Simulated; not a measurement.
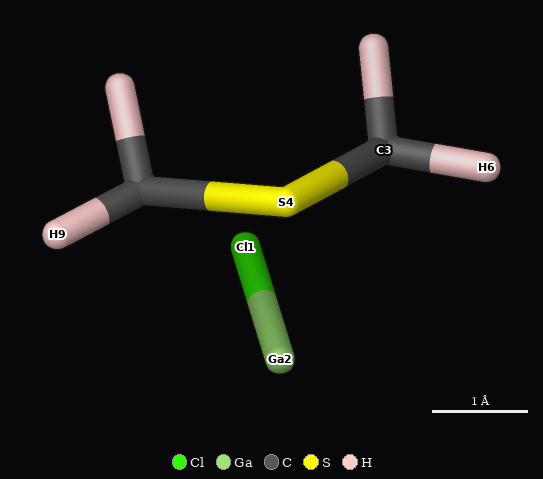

Fig. 1: The starting structure (stick view, seen at a tilt; atoms are numbered from 1 in the order of the input). Sticks mark near contacts.

# Run report: C₂H₄ClGaS, geometry relaxation (part 1 of 2)

System: C₂H₄ClGaS.
Method: RKS PBE0-D4/def2-mTZVP.

It belongs to a series of runs on one base structure; here: end point A relaxed. Figures and captions count atoms from 1; the log counts them from 0 in places.

Log:
```
The last accepted step is kept in [file] (removed where the run ends without a failure and the disk answers)
Engine: dft, x86_64-unknown-linux-gnu
Functional definition: PBE0
  parameter a = 0.25
  parameter kappa = 0.804
  parameter beta = 0.06672455060314922
  exchange = (1 - a)*pbe_x(kappa = kappa, mu = beta*pi^2/3) + a*exact_x
  correlation = pbe_c(beta = beta)
1287 factors; integrals over basis functions are off by at most 6.0e-4 eV
mean field evaluation 1: about -77835.1133 eV, gradient 7.8e1 eV
mean field evaluation 2: about -77766.9213 eV, gradient 1.5e2 eV
mean field evaluation 4: about -77852.4521 eV, gradient 2.6e1 eV
mean field evaluation 8: about -77854.8038 eV, gradient 1.5e0 eV
mean field evaluation 16: about -77854.8494 eV, gradient 1.1e-3 eV
mean field -77854.84939902 eV, -2861.1129435018 hartree, gradient 2.9e-5 eV, S^2 0.000000; 0 other end points of the search recorded, 0 dependent functions left out
the calculation of the forces begins
reference -77854.84942931 eV, -2861.1129446149 hartree; 40, 40 occupied and 90, 90 virtual orbitals, 1287 factors
relax step   1: F+E_penalty+E_count = -77855.11091125 eV  Δ(F+E_penalty+E_count) = +0.000e0 eV  max|allowed force component| = 5.211e0 eV/Å  Δτ_max = 0.0000 Å  (34 SCF iters, accepted)
these checks for a lower state are left out or cut short: starts, cluster_reference, orbital_swaps, neighbouring_geometries, increment
1287 factors; integrals over basis functions are off by at most 6.2e-4 eV
mean field -77856.71366364 eV, -2861.1814539627 hartree, gradient 2.6e-5 eV, S^2 0.000000; 0 other end points of the search recorded, 0 dependent functions left out
[... from here on the field's lines of each further geometry are left out, up to the last ...]
relax step   2: F+E_penalty+E_count = -77856.96918161 eV  Δ(F+E_penalty+E_count) = -1.858e0 eV  max|allowed force component| = 2.034e0 eV/Å  Δτ_max = 0.1939 Å  (36 SCF iters, accepted)
relax step   3: F+E_penalty+E_count = -77857.86238415 eV  Δ(F+E_penalty+E_count) = -8.932e-1 eV  max|allowed force component| = 1.443e0 eV/Å  Δτ_max = 0.1947 Å  (34 SCF iters, accepted)
relax step   4: F+E_penalty+E_count = -77858.48021680 eV  Δ(F+E_penalty+E_count) = -6.178e-1 eV  max|allowed force component| = 9.363e-1 eV/Å  Δτ_max = 0.1949 Å  (35 SCF iters, accepted)
relax step   5: F+E_penalty+E_count = -77858.93077359 eV  Δ(F+E_penalty+E_count) = -4.506e-1 eV  max|allowed force component| = 1.035e0 eV/Å  Δτ_max = 0.1950 Å  (33 SCF iters, accepted)
relax step   6: F+E_penalty+E_count = -77859.27097946 eV  Δ(F+E_penalty+E_count) = -3.402e-1 eV  max|allowed force component| = 8.355e-1 eV/Å  Δτ_max = 0.1950 Å  (33 SCF iters, accepted)
relax step   7: F+E_penalty+E_count = -77859.48258094 eV  Δ(F+E_penalty+E_count) = -2.116e-1 eV  max|allowed force component| = 9.005e-1 eV/Å  Δτ_max = 0.1962 Å  (31 SCF iters, accepted)
relax step   8: F+E_penalty+E_count = -77859.69270538 eV  Δ(F+E_penalty+E_count) = -2.101e-1 eV  max|allowed force component| = 8.492e-1 eV/Å  Δτ_max = 0.1945 Å  (31 SCF iters, accepted)
relax step   9: F+E_penalty+E_count = -77859.89834735 eV  Δ(F+E_penalty+E_count) = -2.056e-1 eV  max|allowed force component| = 7.154e-1 eV/Å  Δτ_max = 0.1994 Å  (32 SCF iters, accepted)
relax step  10: F+E_penalty+E_count = -77860.05649004 eV  Δ(F+E_penalty+E_count) = -1.581e-1 eV  max|allowed force component| = 6.220e-1 eV/Å  Δτ_max = 0.1950 Å  (30 SCF iters, accepted)
relax step  11: F+E_penalty+E_count = -77860.11277701 eV  Δ(F+E_penalty+E_count) = -5.629e-2 eV  max|allowed force component| = 6.952e-1 eV/Å  Δτ_max = 0.1237 Å  (29 SCF iters, accepted)
relax step  12: F+E_penalty+E_count = -77860.16851835 eV  Δ(F+E_penalty+E_count) = -5.574e-2 eV  max|allowed force component| = 1.120e-1 eV/Å  Δτ_max = 0.0889 Å  (30 SCF iters, accepted)
relax step  13: F+E_penalty+E_count = -77860.17035203 eV  Δ(F+E_penalty+E_count) = -1.834e-3 eV  max|allowed force component| = 3.893e-2 eV/Å  Δτ_max = 0.0279 Å  (30 SCF iters, accepted)
relax step  14: F+E_penalty+E_count = -77860.17101572 eV  Δ(F+E_penalty+E_count) = -6.637e-4 eV  max|allowed force component| = 5.714e-3 eV/Å  Δτ_max = 0.0225 Å  (29 SCF iters, accepted)
relax step  15: F+E_penalty+E_count = -77860.17114014 eV  Δ(F+E_penalty+E_count) = -1.244e-4 eV  max|allowed force component| = 8.853e-3 eV/Å  Δτ_max = 0.0185 Å  (30 SCF iters, accepted)
relax step  16: F+E_penalty+E_count = -77860.17121309 eV  Δ(F+E_penalty+E_count) = -7.295e-5 eV  max|allowed force component| = 1.198e-2 eV/Å  Δτ_max = 0.0183 Å  (30 SCF iters, accepted)
the calculation of the forces begins
reference -77859.94784760 eV, -2861.3003080311 hartree; 40, 40 occupied and 90, 90 virtual orbitals, 1287 factors
relax step  17: F+E_penalty+E_count = -77860.17127271 eV  Δ(F+E_penalty+E_count) = -5.962e-5 eV  max|allowed force component| = 1.058e-2 eV/Å  Δτ_max = 0.0228 Å  (30 SCF iters, accepted)
```

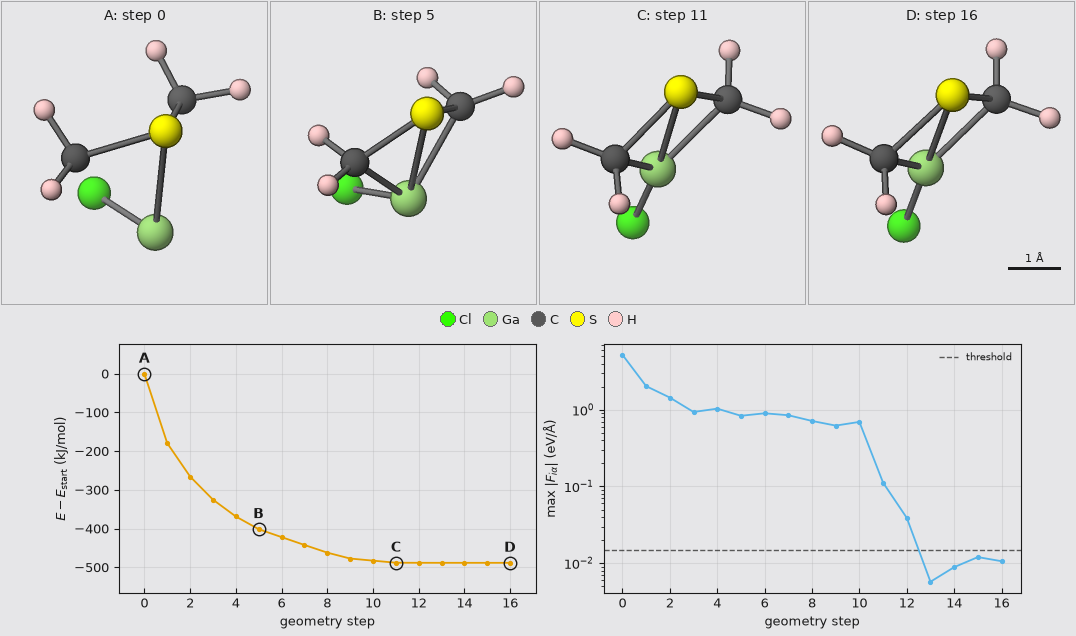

Fig. 2: Frames of the relaxation (ball-and-stick view, seen at a tilt) above the curves, on which the letters mark them (the first geometry is step 0 here and step 1 in the log).

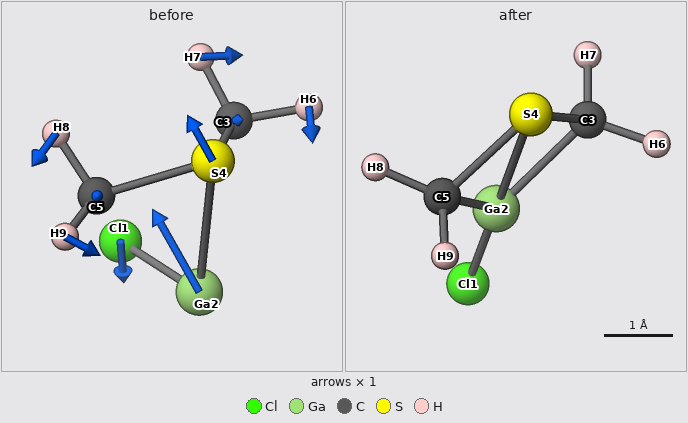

Fig. 3: Before (left) and after (right) the relaxation, at one scale (ball-and-stick view, seen at a tilt). The blue arrows give the displacements, at true length. The atom that moves furthest after the best rigid fit is Ga2 (1.43 Å). By element the largest moves are Ga 1.43 Å, Cl 0.80 Å, S 0.79 Å, H 0.71 Å, C 0.18 Å. Distances before and after: Ga2–C3 2.630 → 1.984 Å, Ga2–C5 2.616 → 1.984 Å, Ga2–S4 2.874 → 2.674 Å, Cl1–Ga2 1.963 → 2.151 Å. New bonds form: Ga2–C3 (2.63 → 1.98 Å), Ga2–C5 (2.62 → 1.98 Å). Among the angles that change: Cl1–Ga2–S4 107.2° → 179.7°, Ga2–S4–C3 63.4° → 47.9°, S4–C3–H6 105.0° → 112.2°. The energy falls by 488.3 kJ/mol in 16 geometry steps. Largest force component: 5.2 eV/Å at the start, 0.011 eV/Å at the end. (Atoms are counted from 1 in the order of the input.)

```
1287 factors; integrals over basis functions are off by at most 7.9e-4 eV
mean field -77859.94781634 eV, -2861.3003068822 hartree, gradient 1.1e-5 eV, S^2 0.000000; 1 other end points of the search recorded, 0 dependent functions left out
the calculation of the forces begins
reference -77859.94784760 eV, -2861.3003080311 hartree; 40, 40 occupied and 90, 90 virtual orbitals, 1287 factors
Total energy: -77860.17130398 eV, -2861.3085199016 hartree
Atom 0 at    -1.629499    -1.601571    -2.242361 Å, force     0.002236     0.001853     0.003508 eV/Å
Atom 1 at    -0.527336    -0.530840    -0.737241 Å, force    -0.001628     0.002193     0.000639 eV/Å
Atom 2 at     0.943570     0.800333    -0.709239 Å, force     0.004547     0.002522    -0.000554 eV/Å
Atom 3 at     0.834082     0.811199     1.132721 Å, force    -0.002809    -0.010585    -0.008266 eV/Å
Atom 4 at    -0.529703    -0.426871     1.244159 Å, force     0.001037    -0.000386     0.004550 eV/Å
Atom 5 at     1.918355     0.460844    -1.062295 Å, force    -0.007497     0.004073     0.007088 eV/Å
Atom 6 at     0.728888     1.779518    -1.139194 Å, force     0.000483    -0.006226     0.000760 eV/Å
Atom 7 at    -1.422851    -0.012802     1.713827 Å, force     0.003594    -0.003459    -0.003915 eV/Å
Atom 8 at    -0.227005    -1.326110     1.782522 Å, force     0.000037     0.010017    -0.003809 eV/Å
Dipole moment:    -0.005080    -0.009866    -0.009673 e Å
```

Trajectory as extended XYZ (Å, eV, eV/Å), 17 frames, from step=1 to step=17:
```
9
Properties=species:S:1:pos:R:3:forces:R:3 step=1 energy=-77855.11091
Cl   -1.4174   -1.0699   -1.7520   -5.2111   1.9876  -2.7204
Ga    0.2265   -1.7765   -0.9451    3.9038  -1.3381   2.2075
C     0.7582    0.7925   -0.7529    4.7710   0.0928   1.5751
S     1.1570    0.1841    0.9396   -3.7930   0.1786  -2.0513
C    -0.6305   -0.4002    1.1077    2.8029  -0.3971   3.5198
H     1.7633    1.0324   -1.2237   -1.1354  -0.2866   0.2261
H     0.2066    1.7187   -0.6939   -1.1773  -0.2403  -0.4981
H    -1.2666    0.4985    1.2404   -0.2082  -0.7235  -1.0407
H    -0.7086   -1.0259    2.0628    0.0472   0.7265  -1.2181
9
Properties=species:S:1:pos:R:3:forces:R:3 step=2 energy=-77856.96918
Cl   -1.5806   -1.0220   -1.8452   -1.2837   0.4082  -0.7216
Ga    0.2315   -1.7416   -0.9110    0.2985   0.1877   0.3905
C     0.9097    0.8194   -0.7289    0.4462   0.4767   2.0342
S     1.1104    0.2219    0.9533   -2.0102  -0.0634  -1.2404
C    -0.5629   -0.4324    1.2320    1.4951   1.6122   0.4404
H     1.8399    1.0805   -1.2404   -0.0155  -0.1117   0.3762
H     0.1491    1.6437   -0.7691    0.2406  -1.3119  -0.5608
H    -1.3062    0.4169    1.1526    0.4118  -1.4744  -0.5457
H    -0.7025   -1.0328    2.1396    0.4172   0.2767  -0.1728
9
Properties=species:S:1:pos:R:3:forces:R:3 step=3 energy=-77857.86238
Cl   -1.7161   -0.9749   -1.9191   -0.4574   0.0286  -0.3246
Ga    0.1500   -1.6555   -0.9148   -0.3310   0.8458   0.2850
C     0.9801    0.8064   -0.6457   -1.1245   0.5355   0.6216
S     1.0898    0.3005    1.0023   -0.4317  -0.0823  -0.3700
C    -0.4658   -0.4115    1.2675   -0.1746   1.2282  -0.4880
H     1.8944    1.0949   -1.1437    0.2628   0.1441   0.2919
H     0.0843    1.4824   -0.8569    1.0885  -1.4114  -0.1776
H    -1.3216    0.2966    1.0199    0.8807  -1.4434  -0.0964
H    -0.6067   -0.9853    2.1734    0.2872   0.1549   0.2582
9
Properties=species:S:1:pos:R:3:forces:R:3 step=4 energy=-77858.48022
Cl   -1.8230   -0.9621   -1.9910   -0.1923  -0.0490  -0.1641
Ga    0.0545   -1.4884   -0.8840   -0.3845   0.9363   0.2634
C     1.0136    0.7788   -0.6144   -0.8077  -0.1122  -0.4116
S     1.0829    0.3479    1.0281    0.4664   0.5361   0.6682
C    -0.4135   -0.4189    1.2785   -0.6093   0.0624  -0.6743
H     1.9352    1.1408   -1.0616   -0.0161  -0.0063   0.2342
H     0.0912    1.3279   -0.9287    0.7536  -0.7174  -0.0252
H    -1.3067    0.1529    0.9255    0.6143  -0.7901   0.1221
H    -0.5457   -0.9251    2.2304    0.1757   0.1403  -0.0127
```

Run time: the PBE0-D4/def2-mTZVP relaxation behind this (9 atoms in its input) took 2.7 min on 2 threads of Intel Xeon Platinum 8259CL (Skylake/Cascade Lake), with a peak memory of 0.38 GiB. Launch command: `dft run input.yaml --threads 2 --pin off --max-ram 3072MiB --backend cpu --events-out ev --progress --plain --runs-dir out`. The host was shared, and the program was a development build.
